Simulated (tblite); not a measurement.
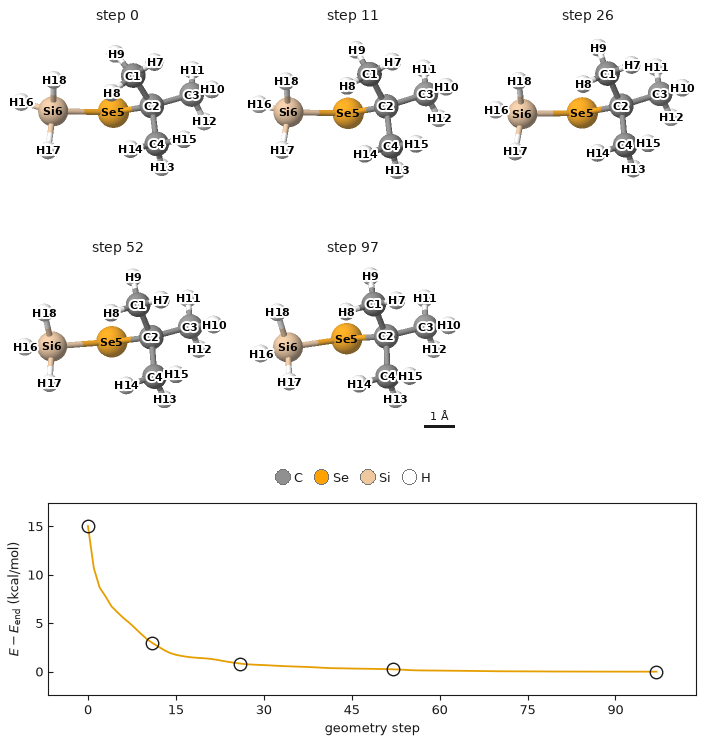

Frames of a relaxation of C$_{4}$H$_{12}$SeSi, marked on the history of the run. The picture is a ball-and-stick view, seen face on.

These are results of GFN2-xTB geometry optimisation, gas phase in tblite 0.8.0, not measurements. 

Describe the path.

Answer. Over 97 geometry steps the energy falls by 15.0 kcal/mol. H9 moves most after the best rigid fit: 0.77 Å. By element the largest moves are H 0.77 Å, C 0.26 Å, Se 0.20 Å, Si 0.14 Å. Near-neighbour distances that change, for instance: C2–Se5 1.946 → 2.042 Å, C1–H8 1.126 → 1.089 Å, C2–C3 1.488 → 1.522 Å, C4–H15 1.123 → 1.090 Å. Bond angles that change, for instance: Se5–Si6–H16 112.6° → 103.4°, C3–C2–Se5 113.3° → 105.6°, C2–C1–H8 105.0° → 111.1°. Among other motions, groups turn about Se5–Si6 by about 25°. The run took 0.72 s on 1 thread of Arm Neoverse V1, with other jobs on the host. From step 0 to 11: H atoms move most (0.25 Å), energy −12.1 kcal/mol. From step 11 to 26: H9 moves most (0.25 Å), energy −2.13 kcal/mol. From step 26 to 52: H atoms move most (0.18 Å), energy −0.59 kcal/mol. From step 52 to 97: H16 moves most (0.23 Å), energy −0.24 kcal/mol.

| step | E − E(0), kcal/mol |
| --- | --- |
| 0 | 0.00 |
| 1 | -4.35 |
| 2 | -6.36 |
| 3 | -7.26 |
| 4 | -8.28 |
| 5 | -8.88 |
| 6 | -9.46 |
| 7 | -9.96 |
| 8 | -10.51 |
| 9 | -11.10 |
| 10 | -11.64 |
| 15 | -13.29 |
| 19 | -13.62 |
| 24 | -14.02 |
| 28 | -14.30 |
| 33 | -14.45 |
| 37 | -14.54 |
| 42 | -14.67 |
| 47 | -14.73 |
| 51 | -14.77 |
| 56 | -14.89 |
| 60 | -14.92 |
| 65 | -14.95 |
| 70 | -14.99 |
| 74 | -15.00 |
| 79 | -15.01 |
| 83 | -15.02 |
| 88 | -15.03 |
| 92 | -15.03 |
| 97 | -15.03 |
